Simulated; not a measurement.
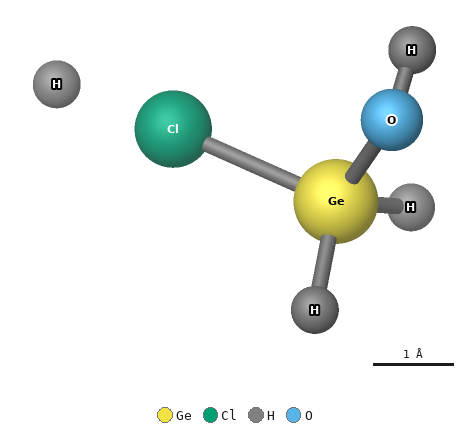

Figure 1. The structure as given in the input (ball-and-stick view, seen at a tilt). Sticks mark near contacts.

## Molecular dynamics, with input and output: GeH4ClO (part 1 of 5)

System: GeH4ClO, multiplicity 2.
Method: UKS PBE-D4/def2-SVP.

It belongs to a series of runs on one base structure; here: dynamics from the highest image of the converged band.

**Log**
```
Engine: dft, aarch64-unknown-linux-gnu
Functional definition: PBE
  parameter kappa = 0.804
  parameter beta = 0.06672455060314922
  exchange = pbe_x(kappa = kappa, mu = beta*pi^2/3)
  correlation = pbe_c(beta = beta)
921 factors; their error is unknown
mean field evaluation 1: about -71117.2158 eV, gradient 4.1e1 eV
mean field evaluation 2: about -71040.4596 eV, gradient 1.2e2 eV
mean field evaluation 4: about -71122.2615 eV, gradient 1.2e1 eV
mean field evaluation 8: about -71123.0068 eV, gradient 2.4e-1 eV
mean field evaluation 16: about -71122.9557 eV, gradient 1.4e-4 eV
mean field -71122.95568710 eV, -2613.7204126301 hartree, gradient 3.4e-5 eV, S^2 0.756099; 0 other end points of the search recorded, 0 dependent functions left out
the calculation of the forces begins
reference -71122.95572677 eV, -2613.7204140878 hartree; 31, 30 occupied and 53, 54 virtual orbitals, 921 factors
md step     0: t =     0.00 fs  T =   300.0 K  F+E_penalty+E_count = -71123.07198824 eV  E_kin = 0.193890 eV  conserved = -71122.87809824 eV  (30 SCF iters)
these checks for a lower state are left out or cut short: starts, cluster_reference, orbital_swaps, neighbouring_geometries, increment
921 factors; their error is unknown
mean field -71122.95322991 eV, -2613.7203223299 hartree, gradient 3.3e-5 eV, S^2 0.756075; 0 other end points of the search recorded, 0 dependent functions left out
the calculation of the forces begins
reference -71122.95326955 eV, -2613.7203237868 hartree; 31, 30 occupied and 53, 54 virtual orbitals, 921 factors
md step     1: t =     0.50 fs  T =   296.1 K  F+E_penalty+E_count = -71123.06945367 eV  E_kin = 0.191400 eV  conserved = -71122.87805375 eV  (28 SCF iters)
[... from here on the SCF iterations and repeated set-up lines of each step are left out, up to the last step ...]
md step     2: t =     1.00 fs  T =   285.3 K  F+E_penalty+E_count = -71123.06231948 eV  E_kin = 0.184363 eV  conserved = -71122.87795659 eV  (28 SCF iters)
md step     3: t =     1.50 fs  T =   269.6 K  F+E_penalty+E_count = -71123.05205253 eV  E_kin = 0.174211 eV  conserved = -71122.87784116 eV  (28 SCF iters)
md step     4: t =     2.00 fs  T =   251.7 K  F+E_penalty+E_count = -71123.04041966 eV  E_kin = 0.162674 eV  conserved = -71122.87774536 eV  (29 SCF iters)
md step     5: t =     2.50 fs  T =   234.0 K  F+E_penalty+E_count = -71123.02890963 eV  E_kin = 0.151217 eV  conserved = -71122.87769255 eV  (29 SCF iters)
md step     6: t =     3.00 fs  T =   217.7 K  F+E_penalty+E_count = -71123.01837290 eV  E_kin = 0.140690 eV  conserved = -71122.87768251 eV  (29 SCF iters)
md step     7: t =     3.50 fs  T =   203.2 K  F+E_penalty+E_count = -71123.00902913 eV  E_kin = 0.131337 eV  conserved = -71122.87769179 eV  (28 SCF iters)
md step     8: t =     4.00 fs  T =   190.5 K  F+E_penalty+E_count = -71123.00078541 eV  E_kin = 0.123089 eV  conserved = -71122.87769655 eV  (29 SCF iters)
md step     9: t =     4.50 fs  T =   179.4 K  F+E_penalty+E_count = -71122.99360441 eV  E_kin = 0.115920 eV  conserved = -71122.87768423 eV  (28 SCF iters)
md step    10: t =     5.00 fs  T =   170.3 K  F+E_penalty+E_count = -71122.98770692 eV  E_kin = 0.110049 eV  conserved = -71122.87765839 eV  (28 SCF iters)
md step    11: t =     5.50 fs  T =   163.8 K  F+E_penalty+E_count = -71122.98352135 eV  E_kin = 0.105888 eV  conserved = -71122.87763372 eV  (28 SCF iters)
md step    12: t =     6.00 fs  T =   160.6 K  F+E_penalty+E_count = -71122.98144807 eV  E_kin = 0.103819 eV  conserved = -71122.87762907 eV  (29 SCF iters)
md step    13: t =     6.50 fs  T =   160.8 K  F+E_penalty+E_count = -71122.98156961 eV  E_kin = 0.103913 eV  conserved = -71122.87765641 eV  (28 SCF iters)
md step    14: t =     7.00 fs  T =   163.6 K  F+E_penalty+E_count = -71122.98345075 eV  E_kin = 0.105730 eV  conserved = -71122.87772056 eV  (28 SCF iters)
md step    15: t =     7.50 fs  T =   167.5 K  F+E_penalty+E_count = -71122.98609426 eV  E_kin = 0.108284 eV  conserved = -71122.87781022 eV  (28 SCF iters)
md step    16: t =     8.00 fs  T =   170.5 K  F+E_penalty+E_count = -71122.98810870 eV  E_kin = 0.110204 eV  conserved = -71122.87790426 eV  (28 SCF iters)
md step    17: t =     8.50 fs  T =   170.3 K  F+E_penalty+E_count = -71122.98804864 eV  E_kin = 0.110075 eV  conserved = -71122.87797389 eV  (28 SCF iters)
md step    18: t =     9.00 fs  T =   165.4 K  F+E_penalty+E_count = -71122.98486123 eV  E_kin = 0.106868 eV  conserved = -71122.87799330 eV  (28 SCF iters)
md step    19: t =     9.50 fs  T =   155.3 K  F+E_penalty+E_count = -71122.97829290 eV  E_kin = 0.100344 eV  conserved = -71122.87794894 eV  (28 SCF iters)
md step    20: t =    10.00 fs  T =   141.2 K  F+E_penalty+E_count = -71122.96908994 eV  E_kin = 0.091242 eV  conserved = -71122.87784804 eV  (28 SCF iters)
md step    21: t =    10.50 fs  T =   125.6 K  F+E_penalty+E_count = -71122.95886476 eV  E_kin = 0.081143 eV  conserved = -71122.87772129 eV  (29 SCF iters)
md step    22: t =    11.00 fs  T =   111.4 K  F+E_penalty+E_count = -71122.94962600 eV  E_kin = 0.072018 eV  conserved = -71122.87760789 eV  (27 SCF iters)
md step    23: t =    11.50 fs  T =   101.6 K  F+E_penalty+E_count = -71122.94317060 eV  E_kin = 0.065632 eV  conserved = -71122.87753855 eV  (27 SCF iters)
md step    24: t =    12.00 fs  T =    97.6 K  F+E_penalty+E_count = -71122.94061208 eV  E_kin = 0.063090 eV  conserved = -71122.87752199 eV  (27 SCF iters)
md step    25: t =    12.50 fs  T =   100.1 K  F+E_penalty+E_count = -71122.94224229 eV  E_kin = 0.064696 eV  conserved = -71122.87754620 eV  (27 SCF iters)
md step    26: t =    13.00 fs  T =   108.5 K  F+E_penalty+E_count = -71122.94770924 eV  E_kin = 0.070118 eV  conserved = -71122.87759089 eV  (27 SCF iters)
md step    27: t =    13.50 fs  T =   121.7 K  F+E_penalty+E_count = -71122.95632686 eV  E_kin = 0.078687 eV  conserved = -71122.87764029 eV  (27 SCF iters)
md step    28: t =    14.00 fs  T =   138.7 K  F+E_penalty+E_count = -71122.96732182 eV  E_kin = 0.089633 eV  conserved = -71122.87768840 eV  (27 SCF iters)
md step    29: t =    14.50 fs  T =   158.1 K  F+E_penalty+E_count = -71122.97993048 eV  E_kin = 0.102194 eV  conserved = -71122.87773682 eV  (27 SCF iters)
md step    30: t =    15.00 fs  T =   178.8 K  F+E_penalty+E_count = -71122.99337385 eV  E_kin = 0.115584 eV  conserved = -71122.87778976 eV  (27 SCF iters)
md step    31: t =    15.50 fs  T =   199.5 K  F+E_penalty+E_count = -71123.00678984 eV  E_kin = 0.128940 eV  conserved = -71122.87784947 eV  (27 SCF iters)
md step    32: t =    16.00 fs  T =   218.6 K  F+E_penalty+E_count = -71123.01919676 eV  E_kin = 0.141283 eV  conserved = -71122.87791340 eV  (27 SCF iters)
md step    33: t =    16.50 fs  T =   234.5 K  F+E_penalty+E_count = -71123.02953574 eV  E_kin = 0.151563 eV  conserved = -71122.87797313 eV  (27 SCF iters)
md step    34: t =    17.00 fs  T =   245.7 K  F+E_penalty+E_count = -71123.03681070 eV  E_kin = 0.158796 eV  conserved = -71122.87801457 eV  (28 SCF iters)
md step    35: t =    17.50 fs  T =   251.1 K  F+E_penalty+E_count = -71123.04031668 eV  E_kin = 0.162294 eV  conserved = -71122.87802219 eV  (29 SCF iters)
md step    36: t =    18.00 fs  T =   250.5 K  F+E_penalty+E_count = -71123.03989772 eV  E_kin = 0.161915 eV  conserved = -71122.87798321 eV  (28 SCF iters)
md step    37: t =    18.50 fs  T =   244.8 K  F+E_penalty+E_count = -71123.03613757 eV  E_kin = 0.158239 eV  conserved = -71122.87789835 eV  (29 SCF iters)
md step    38: t =    19.00 fs  T =   236.1 K  F+E_penalty+E_count = -71123.03034614 eV  E_kin = 0.152559 eV  conserved = -71122.87778670 eV  (28 SCF iters)
md step    39: t =    19.50 fs  T =   226.8 K  F+E_penalty+E_count = -71123.02426413 eV  E_kin = 0.146585 eV  conserved = -71122.87767962 eV  (29 SCF iters)
md step    40: t =    20.00 fs  T =   219.6 K  F+E_penalty+E_count = -71123.01955490 eV  E_kin = 0.141944 eV  conserved = -71122.87761128 eV  (29 SCF iters)
md step    41: t =    20.50 fs  T =   216.1 K  F+E_penalty+E_count = -71123.01728979 eV  E_kin = 0.139691 eV  conserved = -71122.87759845 eV  (29 SCF iters)
md step    42: t =    21.00 fs  T =   216.7 K  F+E_penalty+E_count = -71123.01769977 eV  E_kin = 0.140070 eV  conserved = -71122.87762961 eV  (30 SCF iters)
md step    43: t =    21.50 fs  T =   220.7 K  F+E_penalty+E_count = -71123.02032248 eV  E_kin = 0.142644 eV  conserved = -71122.87767839 eV  (30 SCF iters)
md step    44: t =    22.00 fs  T =   227.0 K  F+E_penalty+E_count = -71123.02440983 eV  E_kin = 0.146692 eV  conserved = -71122.87771758 eV  (30 SCF iters)
md step    45: t =    22.50 fs  T =   234.6 K  F+E_penalty+E_count = -71123.02934618 eV  E_kin = 0.151612 eV  conserved = -71122.87773451 eV  (29 SCF iters)
md step    46: t =    23.00 fs  T =   243.1 K  F+E_penalty+E_count = -71123.03485087 eV  E_kin = 0.157118 eV  conserved = -71122.87773293 eV  (29 SCF iters)
md step    47: t =    23.50 fs  T =   252.5 K  F+E_penalty+E_count = -71123.04091896 eV  E_kin = 0.163189 eV  conserved = -71122.87773043 eV  (29 SCF iters)
md step    48: t =    24.00 fs  T =   262.8 K  F+E_penalty+E_count = -71123.04757997 eV  E_kin = 0.169837 eV  conserved = -71122.87774255 eV  (28 SCF iters)
md step    49: t =    24.50 fs  T =   273.7 K  F+E_penalty+E_count = -71123.05464585 eV  E_kin = 0.176868 eV  conserved = -71122.87777774 eV  (29 SCF iters)
md step    50: t =    25.00 fs  T =   284.3 K  F+E_penalty+E_count = -71123.06156825 eV  E_kin = 0.183733 eV  conserved = -71122.87783516 eV  (29 SCF iters)
md step    51: t =    25.50 fs  T =   293.3 K  F+E_penalty+E_count = -71123.06747022 eV  E_kin = 0.189570 eV  conserved = -71122.87790012 eV  (28 SCF iters)
md step    52: t =    26.00 fs  T =   299.3 K  F+E_penalty+E_count = -71123.07137146 eV  E_kin = 0.193421 eV  conserved = -71122.87795010 eV  (29 SCF iters)
md step    53: t =    26.50 fs  T =   301.1 K  F+E_penalty+E_count = -71123.07254141 eV  E_kin = 0.194580 eV  conserved = -71122.87796144 eV  (29 SCF iters)
md step    54: t =    27.00 fs  T =   298.5 K  F+E_penalty+E_count = -71123.07086557 eV  E_kin = 0.192946 eV  conserved = -71122.87791997 eV  (28 SCF iters)
md step    55: t =    27.50 fs  T =   292.8 K  F+E_penalty+E_count = -71123.06705898 eV  E_kin = 0.189228 eV  conserved = -71122.87783146 eV  (28 SCF iters)
md step    56: t =    28.00 fs  T =   286.0 K  F+E_penalty+E_count = -71123.06256935 eV  E_kin = 0.184845 eV  conserved = -71122.87772434 eV  (27 SCF iters)
md step    57: t =    28.50 fs  T =   280.8 K  F+E_penalty+E_count = -71123.05912630 eV  E_kin = 0.181484 eV  conserved = -71122.87764231 eV  (28 SCF iters)
md step    58: t =    29.00 fs  T =   279.2 K  F+E_penalty+E_count = -71123.05807862 eV  E_kin = 0.180458 eV  conserved = -71122.87762096 eV  (28 SCF iters)
md step    59: t =    29.50 fs  T =   281.9 K  F+E_penalty+E_count = -71123.05984649 eV  E_kin = 0.182177 eV  conserved = -71122.87766911 eV  (28 SCF iters)
md step    60: t =    30.00 fs  T =   287.8 K  F+E_penalty+E_count = -71123.06378976 eV  E_kin = 0.186028 eV  conserved = -71122.87776214 eV  (28 SCF iters)
md step    61: t =    30.50 fs  T =   295.1 K  F+E_penalty+E_count = -71123.06857707 eV  E_kin = 0.190721 eV  conserved = -71122.87785620 eV  (28 SCF iters)
md step    62: t =    31.00 fs  T =   301.6 K  F+E_penalty+E_count = -71123.07284694 eV  E_kin = 0.194935 eV  conserved = -71122.87791145 eV  (28 SCF iters)
md step    63: t =    31.50 fs  T =   306.2 K  F+E_penalty+E_count = -71123.07581302 eV  E_kin = 0.197903 eV  conserved = -71122.87790971 eV  (28 SCF iters)
md step    64: t =    32.00 fs  T =   309.0 K  F+E_penalty+E_count = -71123.07754408 eV  E_kin = 0.199685 eV  conserved = -71122.87785878 eV  (30 SCF iters)
md step    65: t =    32.50 fs  T =   311.1 K  F+E_penalty+E_count = -71123.07884429 eV  E_kin = 0.201058 eV  conserved = -71122.87778585 eV  (27 SCF iters)
md step    66: t =    33.00 fs  T =   314.3 K  F+E_penalty+E_count = -71123.08083435 eV  E_kin = 0.203109 eV  conserved = -71122.87772546 eV  (27 SCF iters)
md step    67: t =    33.50 fs  T =   319.9 K  F+E_penalty+E_count = -71123.08442503 eV  E_kin = 0.206720 eV  conserved = -71122.87770479 eV  (27 SCF iters)
md step    68: t =    34.00 fs  T =   328.3 K  F+E_penalty+E_count = -71123.08989619 eV  E_kin = 0.212162 eV  conserved = -71122.87773447 eV  (27 SCF iters)
md step    69: t =    34.50 fs  T =   338.8 K  F+E_penalty+E_count = -71123.09673913 eV  E_kin = 0.218935 eV  conserved = -71122.87780396 eV  (27 SCF iters)
md step    70: t =    35.00 fs  T =   349.6 K  F+E_penalty+E_count = -71123.10383084 eV  E_kin = 0.225945 eV  conserved = -71122.87788547 eV  (27 SCF iters)
md step    71: t =    35.50 fs  T =   358.9 K  F+E_penalty+E_count = -71123.10987732 eV  E_kin = 0.231935 eV  conserved = -71122.87794212 eV  (27 SCF iters)
md step    72: t =    36.00 fs  T =   365.2 K  F+E_penalty+E_count = -71123.11396094 eV  E_kin = 0.236012 eV  conserved = -71122.87794865 eV  (28 SCF iters)
md step    73: t =    36.50 fs  T =   368.3 K  F+E_penalty+E_count = -71123.11593794 eV  E_kin = 0.238036 eV  conserved = -71122.87790191 eV  (29 SCF iters)
md step    74: t =    37.00 fs  T =   369.3 K  F+E_penalty+E_count = -71123.11649742 eV  E_kin = 0.238677 eV  conserved = -71122.87782044 eV  (30 SCF iters)
md step    75: t =    37.50 fs  T =   370.0 K  F+E_penalty+E_count = -71123.11684811 eV  E_kin = 0.239107 eV  conserved = -71122.87774074 eV  (29 SCF iters)
md step    76: t =    38.00 fs  T =   372.1 K  F+E_penalty+E_count = -71123.11817481 eV  E_kin = 0.240481 eV  conserved = -71122.87769419 eV  (30 SCF iters)
md step    77: t =    38.50 fs  T =   376.7 K  F+E_penalty+E_count = -71123.12117358 eV  E_kin = 0.243484 eV  conserved = -71122.87768949 eV  (29 SCF iters)
md step    78: t =    39.00 fs  T =   384.0 K  F+E_penalty+E_count = -71123.12590939 eV  E_kin = 0.248196 eV  conserved = -71122.87771320 eV  (29 SCF iters)
md step    79: t =    39.50 fs  T =   393.4 K  F+E_penalty+E_count = -71123.13201598 eV  E_kin = 0.254275 eV  conserved = -71122.87774125 eV  (28 SCF iters)
md step    80: t =    40.00 fs  T =   404.3 K  F+E_penalty+E_count = -71123.13905642 eV  E_kin = 0.261300 eV  conserved = -71122.87775665 eV  (28 SCF iters, 3 dispersion substeps)
md step    81: t =    40.50 fs  T =   416.3 K  F+E_penalty+E_count = -71123.14679299 eV  E_kin = 0.269038 eV  conserved = -71122.87775511 eV  (29 SCF iters, 3 dispersion substeps)
md step    82: t =    41.00 fs  T =   429.4 K  F+E_penalty+E_count = -71123.15524468 eV  E_kin = 0.277496 eV  conserved = -71122.87774825 eV  (28 SCF iters, 3 dispersion substeps)
md step    83: t =    41.50 fs  T =   443.7 K  F+E_penalty+E_count = -71123.16453441 eV  E_kin = 0.286785 eV  conserved = -71122.87774985 eV  (28 SCF iters, 3 dispersion substeps)
md step    84: t =    42.00 fs  T =   459.4 K  F+E_penalty+E_count = -71123.17466383 eV  E_kin = 0.296892 eV  conserved = -71122.87777150 eV  (27 SCF iters, 3 dispersion substeps)
md step    85: t =    42.50 fs  T =   475.8 K  F+E_penalty+E_count = -71123.18532771 eV  E_kin = 0.307512 eV  conserved = -71122.87781535 eV  (27 SCF iters, 3 dispersion substeps)
md step    86: t =    43.00 fs  T =   492.0 K  F+E_penalty+E_count = -71123.19586456 eV  E_kin = 0.317987 eV  conserved = -71122.87787719 eV  (30 SCF iters, 3 dispersion substeps)
md step    87: t =    43.50 fs  T =   506.6 K  F+E_penalty+E_count = -71123.20535276 eV  E_kin = 0.327412 eV  conserved = -71122.87794075 eV  (28 SCF iters, 3 dispersion substeps)
md step    88: t =    44.00 fs  T =   518.1 K  F+E_penalty+E_count = -71123.21285475 eV  E_kin = 0.334868 eV  conserved = -71122.87798643 eV  (29 SCF iters, 3 dispersion substeps)
md step    89: t =    44.50 fs  T =   525.7 K  F+E_penalty+E_count = -71123.21772731 eV  E_kin = 0.339731 eV  conserved = -71122.87799647 eV  (28 SCF iters, 3 dispersion substeps)
md step    90: t =    45.00 fs  T =   529.1 K  F+E_penalty+E_count = -71123.21990161 eV  E_kin = 0.341940 eV  conserved = -71122.87796207 eV  (28 SCF iters, 3 dispersion substeps)
md step    91: t =    45.50 fs  T =   529.4 K  F+E_penalty+E_count = -71123.22001320 eV  E_kin = 0.342123 eV  conserved = -71122.87789046 eV  (28 SCF iters, 3 dispersion substeps)
md step    92: t =    46.00 fs  T =   528.4 K  F+E_penalty+E_count = -71123.21928751 eV  E_kin = 0.341484 eV  conserved = -71122.87780311 eV  (28 SCF iters, 3 dispersion substeps)
md step    93: t =    46.50 fs  T =   528.3 K  F+E_penalty+E_count = -71123.21919600 eV  E_kin = 0.341468 eV  conserved = -71122.87772769 eV  (28 SCF iters, 3 dispersion substeps)
md step    94: t =    47.00 fs  T =   531.2 K  F+E_penalty+E_count = -71123.22102105 eV  E_kin = 0.343338 eV  conserved = -71122.87768354 eV  (27 SCF iters, 3 dispersion substeps)
md step    95: t =    47.50 fs  T =   538.2 K  F+E_penalty+E_count = -71123.22554187 eV  E_kin = 0.347868 eV  conserved = -71122.87767413 eV  (27 SCF iters, 3 dispersion substeps)
md step    96: t =    48.00 fs  T =   549.7 K  F+E_penalty+E_count = -71123.23296584 eV  E_kin = 0.355276 eV  conserved = -71122.87769031 eV  (27 SCF iters, 3 dispersion substeps)
md step    97: t =    48.50 fs  T =   565.3 K  F+E_penalty+E_count = -71123.24305653 eV  E_kin = 0.365334 eV  conserved = -71122.87772223 eV  (27 SCF iters, 3 dispersion substeps)
md step    98: t =    49.00 fs  T =   584.1 K  F+E_penalty+E_count = -71123.25528988 eV  E_kin = 0.377523 eV  conserved = -71122.87776663 eV  (27 SCF iters, 3 dispersion substeps)
md step    99: t =    49.50 fs  T =   605.1 K  F+E_penalty+E_count = -71123.26892184 eV  E_kin = 0.391097 eV  conserved = -71122.87782458 eV  (27 SCF iters, 3 dispersion substeps)
md step   100: t =    50.00 fs  T =   626.8 K  F+E_penalty+E_count = -71123.28298975 eV  E_kin = 0.405095 eV  conserved = -71122.87789467 eV  (27 SCF iters, 3 dispersion substeps)
md step   101: t =    50.50 fs  T =   647.3 K  F+E_penalty+E_count = -71123.29634665 eV  E_kin = 0.418379 eV  conserved = -71122.87796766 eV  (27 SCF iters, 3 dispersion substeps)
md step   102: t =    51.00 fs  T =   665.0 K  F+E_penalty+E_count = -71123.30779331 eV  E_kin = 0.429763 eV  conserved = -71122.87803058 eV  (28 SCF iters, 3 dispersion substeps)
md step   103: t =    51.50 fs  T =   678.0 K  F+E_penalty+E_count = -71123.31627241 eV  E_kin = 0.438201 eV  conserved = -71122.87807170 eV  (28 SCF iters, 3 dispersion substeps)
md step   104: t =    52.00 fs  T =   685.4 K  F+E_penalty+E_count = -71123.32105395 eV  E_kin = 0.442970 eV  conserved = -71122.87808404 eV  (29 SCF iters, 3 dispersion substeps)
md step   105: t =    52.50 fs  T =   686.7 K  F+E_penalty+E_count = -71123.32186304 eV  E_kin = 0.443801 eV  conserved = -71122.87806172 eV  (29 SCF iters, 3 dispersion substeps)
md step   106: t =    53.00 fs  T =   682.3 K  F+E_penalty+E_count = -71123.31896631 eV  E_kin = 0.440963 eV  conserved = -71122.87800327 eV  (29 SCF iters, 3 dispersion substeps)
md step   107: t =    53.50 fs  T =   673.5 K  F+E_penalty+E_count = -71123.31322060 eV  E_kin = 0.435313 eV  conserved = -71122.87790801 eV  (28 SCF iters, 3 dispersion substeps)
md step   108: t =    54.00 fs  T =   662.7 K  F+E_penalty+E_count = -71123.30608374 eV  E_kin = 0.428300 eV  conserved = -71122.87778330 eV  (31 SCF iters, 3 dispersion substeps)
md step   109: t =    54.50 fs  T =   652.7 K  F+E_penalty+E_count = -71123.29950155 eV  E_kin = 0.421856 eV  conserved = -71122.87764588 eV  (29 SCF iters, 3 dispersion substeps)
md step   110: t =    55.00 fs  T =   646.9 K  F+E_penalty+E_count = -71123.29560847 eV  E_kin = 0.418080 eV  conserved = -71122.87752828 eV  (29 SCF iters, 3 dispersion substeps)
md step   111: t =    55.50 fs  T =   647.9 K  F+E_penalty+E_count = -71123.29622571 eV  E_kin = 0.418760 eV  conserved = -71122.87746550 eV  (29 SCF iters, 3 dispersion substeps)
md step   112: t =    56.00 fs  T =   657.3 K  F+E_penalty+E_count = -71123.30232267 eV  E_kin = 0.424843 eV  conserved = -71122.87747993 eV  (29 SCF iters, 3 dispersion substeps)
md step   113: t =    56.50 fs  T =   674.8 K  F+E_penalty+E_count = -71123.31367788 eV  E_kin = 0.436110 eV  conserved = -71122.87756825 eV  (29 SCF iters, 3 dispersion substeps)
md step   114: t =    57.00 fs  T =   698.2 K  F+E_penalty+E_count = -71123.32892142 eV  E_kin = 0.451217 eV  conserved = -71122.87770486 eV  (29 SCF iters, 3 dispersion substeps)
md step   115: t =    57.50 fs  T =   724.2 K  F+E_penalty+E_count = -71123.34592948 eV  E_kin = 0.468073 eV  conserved = -71122.87785656 eV  (29 SCF iters, 3 dispersion substeps)
md step   116: t =    58.00 fs  T =   749.4 K  F+E_penalty+E_count = -71123.36236182 eV  E_kin = 0.484368 eV  conserved = -71122.87799396 eV  (29 SCF iters, 3 dispersion substeps)
md step   117: t =    58.50 fs  T =   770.6 K  F+E_penalty+E_count = -71123.37612487 eV  E_kin = 0.498025 eV  conserved = -71122.87810006 eV  (28 SCF iters, 3 dispersion substeps)
md step   118: t =    59.00 fs  T =   785.2 K  F+E_penalty+E_count = -71123.38565007 eV  E_kin = 0.507483 eV  conserved = -71122.87816663 eV  (28 SCF iters, 3 dispersion substeps)
```

The PBE-D4/def2-SVP dynamics run behind this (7 atoms in its input) took 6.4 min on 2 threads of Arm Neoverse V1, with a peak memory of 0.14 GiB. Command: `dft run input.yaml --threads 2 --pin off --max-ram 3072MiB --backend cpu --events-out ev --progress --plain --runs-dir out`. The host was shared, so the time is rough. The program was a development build.
